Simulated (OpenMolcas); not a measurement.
**Single-point calculation of P₂H₄ (part 1 of 2)**

P₂H₄, computed with MC-PDFT (tOreLYP)/ANO-RCC-VDZP, DKH2 (OpenMolcas 26.06).

The geometry comes from this level: PBE0-D4/def2-TZVP.

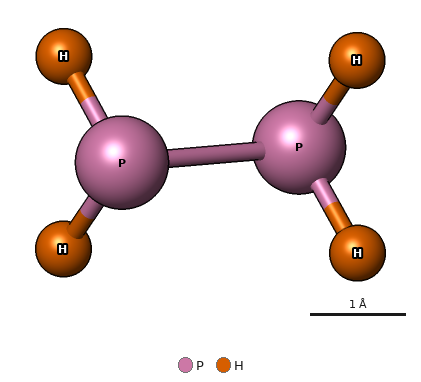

The structure (ball-and-stick view, seen on its broad side). Bond lengths as drawn: H–P 1.42 Å and P–P 2.23 Å.

Results in brief:

| quantity | value |
| --- | --- |
| outcome | converged |
| total energy | −686.724110 hartree |
| basis functions | 56 |
| dipole moment | 0.00 debye |
| hardware | 1 thread of AMD EPYC (Zen 3), 128 GiB of memory available, shared host |
| wall time | 9.6 s |
| peak memory | 0.39 GiB |

The input:
```
* H4P2 MC-PDFT
&GATEWAY
COORD
6
angstrom
P        0.365100      -1.048800      -0.082300
P       -0.365200       1.049100       0.078100
H       -0.497000      -1.521600       0.945000
H       -0.572100      -1.392900      -1.094900
H        0.502800       1.524600      -0.942900
H        0.566400       1.389600       1.097000
BASIS=ANO-RCC-VDZP
GROUP=NoSym
&SEWARD
&RASSCF
FILEORB=$CurrDir/step2.RasOrb
SPIN=1
NACTEL=6 0 0
INACTIVE=14
RAS2=6
ORBLISTING=Few
&MCPDFT
KSDFT=T:OreLYP
```

Launch command:
```bash
export MOLCAS_MEM=1860
pymolcas step12.input > step12.log
```

Output:
```
--- Start Module: gateway ---

                                              &GATEWAY

                       available to each process: 1.9 GB of memory, 1 thread

++    Symmetry information:
      ---------------------

                    Character Table for C1

                             E
                    a        1  x, y, xy, Rz, z, xz, Ry, yz, Rx, I
--

++    Basis set information:
      ----------------------

      Basis set label: P.ANO-RCC...4S3P1D.

      Electronic valence basis set:
      ------------------
      Associated Effective Charge  15.000000 au
      Associated Actual Charge     15.000000 au
      Nuclear Model: Point charge

      Shell  nPrim  nBasis  Cartesian Spherical Contaminant
         s      17       4        X
         p      12       3        X
         d       5       1                 X

      Basis set label: H.ANO-RCC...2S1P.

      Electronic valence basis set:
      ------------------
      Associated Effective Charge   1.000000 au
      Associated Actual Charge      1.000000 au
      Nuclear Model: Point charge

      Shell  nPrim  nBasis  Cartesian Spherical Contaminant
         s       8       2        X
         p       4       1        X
--

++    Molecular structure info:
      -------------------------

                    ************************************************
                    **** Cartesian Coordinates / bohr, angstrom ****
                    ************************************************

     Center  Label                x              y              z                     x              y              z
        1      P1               0.689939      -1.981945      -0.155524              0.365100      -1.048800      -0.082300
        2      P2              -0.690128       1.982512       0.147588             -0.365200       1.049100       0.078100
        3      H3              -0.939194      -2.875407       1.785791             -0.497000      -1.521600       0.945000
        4      H4              -1.081112      -2.632200      -2.069061             -0.572100      -1.392900      -1.094900
        5      H5               0.950154       2.881076      -1.781823              0.502800       1.524600      -0.942900
        6      H6               1.070341       2.625963       2.073030              0.566400       1.389600       1.097000

                    ***************************************
                    *    InterNuclear Distances / bohr    *
                    ***************************************

               1 P1            2 P2            3 H3            4 H4            5 H5            6 H6
    1 P1       0.000000
    2 P2       4.208726        0.000000
    3 H3       2.687202        5.132750        0.000000
    4 H4       2.687206        5.134390        3.865123        0.000000
    5 H5       5.134348        2.687112        7.030975        5.882581        0.000000
    6 H6       5.132638        2.687119        5.863942        7.030928        3.865154        0.000000

                    *******************************************
                    *    InterNuclear Distances / angstrom    *
                    *******************************************

               1 P1            2 P2            3 H3            4 H4            5 H5            6 H6
    1 P1       0.000000
    2 P2       2.227162        0.000000
    3 H3       1.422006        2.716134        0.000000
    4 H4       1.422008        2.717002        2.045335        0.000000
    5 H5       2.716980        1.421958        3.720632        3.112928        0.000000
    6 H6       2.716075        1.421962        3.103064        3.720607        2.045351        0.000000

                    **************************************
                    *    Valence Bond Angles / degree    *
                    **************************************
                          Atom centers                 Phi
                      3 H3       1 P1       4 H4        91.97
                      5 H5       2 P2       6 H6        91.98
--

            Nuclear Potential Energy             88.61905391 au

--- Stop Module: gateway /rc=_RC_ALL_IS_WELL_ ---

--- Start Module: seward ---

                                              &SEWARD

                       available to each process: 1.9 GB of memory, 1 thread

               SEWARD will generate:
                  Multipole Moment integrals up to order  2
                  Kinetic Energy integrals
                  Nuclear Attraction integrals (point charge)
                  One-Electron Hamiltonian integrals
                  Velocity integrals
                  Relativistic Douglas-Kroll-Hess integrals:
                    - Parametrization         : EXP
                    - DKH order of Hamiltonian: 2
                    - DKH order of Properties : 0
                         - multipole moment operators
                         - electric potential operators
                         - contact operators
                  Orbital angular momentum around ( -0.0001   0.0003  -0.0036 )
                  Velocity quadrupole around ( -0.0001   0.0003  -0.0036 )
                  Atomic mean-field integrals
                  Two-Electron Repulsion integrals

                   Integrals are discarded if absolute value <: 1.00E-14
                   Integral cutoff threshold is set to       <: 1.00E-16

            Nuclear Potential Energy             88.61905391 au

      Basis set specifications :
      Symmetry species         a
      Basis functions           56

--- Stop Module: seward /rc=_RC_ALL_IS_WELL_ ---
--- Module seward spent 5 seconds ---

--- Start Module: rasscf ---

                                              &RASSCF

                       available to each process: 1.9 GB of memory, 1 thread

      Header of the ONEINT file:
      --------------------------

      OrdInt status: non-squared

      Cartesian coordinates in angstrom:
      -----------------------------------------------------
      No.  Label        X            Y            Z
      -----------------------------------------------------
       1   P1         0.36510000  -1.04880000  -0.08230000
       2   P2        -0.36520000   1.04910000   0.07810000
       3   H3        -0.49700000  -1.52160000   0.94500000
       4   H4        -0.57210000  -1.39290000  -1.09490000
       5   H5         0.50280000   1.52460000  -0.94290000
       6   H6         0.56640000   1.38960000   1.09700000
      -----------------------------------------------------
      Nuclear repulsion energy =   88.61905391

++    Wave function specifications:
      -----------------------------

      Number of closed shell electrons          28
      Number of electrons in active shells       6
      Max number of holes in RAS1 space          0
      Max nr of electrons in RAS3 space          0
      Number of inactive orbitals               14
      Number of active orbitals                  6
      Number of secondary orbitals              36
      Spin quantum number                      0.0
      State symmetry                             1
--

++    Orbital specifications:
      -----------------------

      Symmetry species                           1
                                                 a
      Frozen orbitals                            0
      Inactive orbitals                         14
      Active orbitals                            6
      RAS1 orbitals                              0
      RAS2 orbitals                              6
      RAS3 orbitals                              0
      Secondary orbitals                        36
      Deleted orbitals                           0
      Number of basis functions                 56
--

++    CI expansion specifications:
      ----------------------------

      Number of CSFs                           175
      Number of spin combinations              210
      Number of determinants                   400
      Number of root(s) required                 1
      Root chosen for geometry opt.              1
      CI root used                               1

      highest root included in the CI            1
      max. size of the explicit Hamiltonian    175
--

++    Optimization specifications:
      ----------------------------

      RASSCF algorithm: Conventional
      Maximum number of macro iterations       200
      Maximum number of SX iterations          100
      Threshold for RASSCF energy            1.000E-08
      Threshold for max MO rotation          1.000E-01
      Threshold for max BLB element          1.000E-04
      Level shift parameter                  5.000E-01
      Make Quasi-Newton update
--

      The MO-coefficients are taken from the file:
      step2.RasOrb
      Title: RASSCF average (pseudo-natural) orbitals

      Total molecular charge    0.00

      ************************************************************************************************************************
      *                                            Wave function control section                                             *
      ************************************************************************************************************************

                                         RASSCF iterations: Energy and convergence statistics
                                         ----------------------------------------------------

          iter iter root      energy       change     param      element    value   shift minimum  type update hh:mm:ss
 Nr of preliminary CI iterations:   1
        1   1    4    1  -685.49822979    0.00E+00   1.25E-05   15  27 1 -2.80E-06   0.00   0.00    SX    NO    0:00:00
        2   1    4    1  -685.49822979   -1.56E-10   8.92E-06   13  25 1 -1.23E-06   0.00   0.00    SX    NO    0:00:00
        3   1    3    1  -685.49822979   -4.98E-11   6.34E-06   17  33 1  5.72E-07   0.00   0.00    SX    NO    0:00:00
        4   1    3    1  -685.49822979   -2.14E-11   4.47E-06   17  33 1  3.45E-07   0.00   0.00    SX    NO    0:00:00
      Convergence after  4 iterations
        5   1    3    1  -685.49822979   -8.98E-12   4.47E-06   17  33 1  2.22E-07   0.00   0.00    SX    NO    0:00:00

      ************************************************************************************************************************
                                                      Wave function printout:
                       occupation of active orbitals, and spin coupling of open shells (u,d: Spin up or down)
      ************************************************************************************************************************

      Note: transformation to natural orbitals
      has been made, which may change the order of the CSFs.

      printout of CI-coefficients larger than  0.05 for root  1
      energy=    -685.498230
      conf/sym  111111     Coeff  Weight
             1  222000  -0.98342 0.96712
            18  2udud0   0.06617 0.00438
            24  u2dud0  -0.06798 0.00462
            40  ud2002   0.05829 0.00340
            46  022002   0.05836 0.00341

      Natural orbitals and occupation numbers for root  1
      sym 1:   1.974058   1.979556   1.979885   0.020092   0.023694   0.022715

      ************************************************************************************************************************
      *                                                    Final results                                                     *
      ************************************************************************************************************************

++    Final optimization conditions:
      ------------------------------

      Average CI energy                            -685.49822979
      RASSCF energy for state  1                   -685.49822979
      Super-CI energy                                -0.00000000
      RASSCF energy change                           -0.00000000
      Max change in MO coefficients              -2.963E-06
      Max non-diagonal density matrix element     4.467E-06
      Maximum BLB matrix element                  2.217E-07
      (orbital pair  17,  33 in symmetry   1)
      Norm of electronic gradient            8.311E-07
--

      Final state energy(ies):
      ------------------------

::    RASSCF root number  1 Total energy:   -685.49822979

++    Molecular orbitals:
      -------------------

      Pseudonatural active orbitals and approximate occupation numbers

      Molecular orbitals for symmetry species 1: a

      Orbital                 1         2         3         4         5         6         7         8         9        10
      Energy           -80.1642  -80.1642   -7.5260   -7.5258   -5.3818   -5.3817   -5.3814   -5.3813   -5.3802   -5.3801
      Occ. No.           2.0000    2.0000    2.0000    2.0000    2.0000    2.0000    2.0000    2.0000    2.0000    2.0000

     1 P1     1s        -0.9970   -0.0735   -0.0058    0.0057    0.0000   -0.0000   -0.0000   -0.0000   -0.0001    0.0001
     2 P1     2s        -0.0127   -0.0010    0.6949   -0.6818   -0.0009    0.0002   -0.0007    0.0004   -0.0055    0.0041
     3 P1     3s         0.0191    0.0015    0.1608   -0.1586    0.0009   -0.0001    0.0008   -0.0008   -0.0005    0.0018
     4 P1     4s         0.0003    0.0001    0.0078   -0.0079    0.0004    0.0002    0.0011    0.0001    0.0020   -0.0012
     5 P1     2px       -0.0001   -0.0000    0.0042   -0.0041    0.1783   -0.0953    0.1384   -0.2210    0.7484   -0.5749
     6 P1     3px       -0.0001    0.0000    0.0007   -0.0004   -0.0003    0.0009    0.0019   -0.0006    0.0046   -0.0049
     7 P1     4px       -0.0001   -0.0000   -0.0008    0.0007   -0.0002    0.0000   -0.0005    0.0003   -0.0008    0.0003
     8 P1     2py        0.0000    0.0000   -0.0010    0.0011    0.2658   -0.0361    0.6628   -0.6304   -0.2120    0.2144
     9 P1     3py        0.0000   -0.0000   -0.0011   -0.0003    0.0017   -0.0004    0.0058   -0.0090   -0.0008    0.0047
    10 P1     4py        0.0000    0.0000    0.0001   -0.0002   -0.0001    0.0001   -0.0005    0.0010    0.0003   -0.0003
    11 P1     2pz       -0.0000    0.0000   -0.0001    0.0001    0.6908   -0.6404   -0.2970    0.0777   -0.1133    0.0710
    12 P1     3pz        0.0000   -0.0000   -0.0008    0.0008    0.0055   -0.0057   -0.0038    0.0012   -0.0022    0.0018
    13 P1     4pz        0.0000    0.0000    0.0001   -0.0001   -0.0009    0.0006    0.0006   -0.0001    0.0003   -0.0001
    14 P1     3d2-      -0.0000    0.0000   -0.0000   -0.0000   -0.0002   -0.0001   -0.0006    0.0011    0.0002   -0.0007
    15 P1     3d1-      -0.0000   -0.0000    0.0001   -0.0000   -0.0001    0.0000    0.0002   -0.0003    0.0001   -0.0000
    16 P1     3d0       -0.0000    0.0000    0.0000    0.0000    0.0000   -0.0001   -0.0003    0.0006    0.0002   -0.0006
    17 P1     3d1+      -0.0000    0.0000    0.0002   -0.0002   -0.0008    0.0010    0.0007   -0.0003    0.0005   -0.0004
    18 P1     3d2+      -0.0000    0.0000    0.0002   -0.0001   -0.0002    0.0001   -0.0007    0.0009   -0.0004   -0.0002
    19 P2     1s        -0.0735    0.9970   -0.0057   -0.0058   -0.0000   -0.0000    0.0000   -0.0000    0.0000    0.0001
    20 P2     2s        -0.0009    0.0127    0.6821    0.6946    0.0008    0.0003    0.0007    0.0004    0.0044    0.0053
    21 P2     3s         0.0014   -0.0191    0.1578    0.1615   -0.0009   -0.0002   -0.0007   -0.0008    0.0001    0.0018
    22 P2     4s        -0.0000   -0.0003    0.0076    0.0081   -0.0004    0.0001   -0.0011    0.0000   -0.0017   -0.0016
    23 P2     2px        0.0000   -0.0001   -0.0041   -0.0042    0.1571    0.1206    0.1171    0.2344    0.5910    0.7364
    24 P2     3px        0.0000   -0.0001   -0.0007   -0.0005   -0.0001   -0.0010    0.0019    0.0008    0.0033    0.0059
    25 P2     4px        0.0000   -0.0001    0.0008    0.0007   -0.0002   -0.0001   -0.0005   -0.0003   -0.0007   -0.0005
    26 P2     2py        0.0000    0.0000    0.0010    0.0011    0.2531    0.0786    0.5977    0.6937   -0.1548   -0.2586
    27 P2     3py       -0.0000    0.0000    0.0011   -0.0003    0.0016    0.0007    0.0049    0.0095    0.0004   -0.0047
    28 P2     4py        0.0000    0.0000   -0.0001   -0.0002   -0.0000   -0.0001   -0.0004   -0.0011    0.0002    0.0004
    29 P2     2pz        0.0000   -0.0000    0.0001    0.0000    0.5756    0.7474   -0.2865   -0.1028   -0.0910   -0.0934
    30 P2     3pz       -0.0000    0.0000    0.0008    0.0008    0.0044    0.0065   -0.0036   -0.0016   -0.0017   -0.0022
    31 P2     4pz        0.0000    0.0000   -0.0001   -0.0001   -0.0008   -0.0008    0.0006    0.0002    0.0003    0.0002
    32 P2     3d2-      -0.0000    0.0000   -0.0000    0.0000    0.0002   -0.0001    0.0005    0.0011    0.0000   -0.0007
    33 P2     3d1-       0.0000    0.0000    0.0001    0.0000    0.0001    0.0000   -0.0002   -0.0003   -0.0001   -0.0001
    34 P2     3d0       -0.0000    0.0000    0.0000   -0.0000   -0.0000   -0.0001    0.0003    0.0006   -0.0001   -0.0006
    35 P2     3d1+      -0.0000    0.0000    0.0002    0.0002    0.0006    0.0011   -0.0006   -0.0003   -0.0003   -0.0005
    36 P2     3d2+      -0.0000    0.0000    0.0002    0.0001    0.0002    0.0001    0.0006    0.0010    0.0005   -0.0000
    37 H3     1s        -0.0000   -0.0000   -0.0018    0.0018    0.0018   -0.0017   -0.0034    0.0020   -0.0032    0.0020
    38 H3     2s        -0.0001    0.0000   -0.0004    0.0003   -0.0001    0.0004   -0.0001   -0.0001   -0.0002    0.0002
    39 H3     2px        0.0000   -0.0000   -0.0001    0.0001    0.0001   -0.0001   -0.0003    0.0002   -0.0004    0.0003
    40 H3     2py        0.0000    0.0000   -0.0001    0.0001   -0.0000    0.0001   -0.0002    0.0001   -0.0001    0.0001
    41 H3     2pz       -0.0000    0.0000    0.0001   -0.0002   -0.0002    0.0001    0.0002   -0.0001    0.0003   -0.0002
    42 H4     1s        -0.0001    0.0000   -0.0007    0.0007   -0.0009    0.0001   -0.0000    0.0005   -0.0009    0.0004
    43 H4     2s        -0.0001    0.0000   -0.0004    0.0004   -0.0002   -0.0004   -0.0001    0.0001   -0.0003    0.0002
    44 H4     2px        0.0000   -0.0000   -0.0000    0.0001   -0.0002    0.0001   -0.0000    0.0001   -0.0003    0.0002
    45 H4     2py        0.0000    0.0000   -0.0001    0.0000   -0.0000   -0.0001   -0.0001    0.0001    0.0000    0.0001
    46 H4     2pz        0.0000   -0.0000   -0.0001    0.0001   -0.0001    0.0000    0.0000   -0.0000   -0.0002    0.0001
```
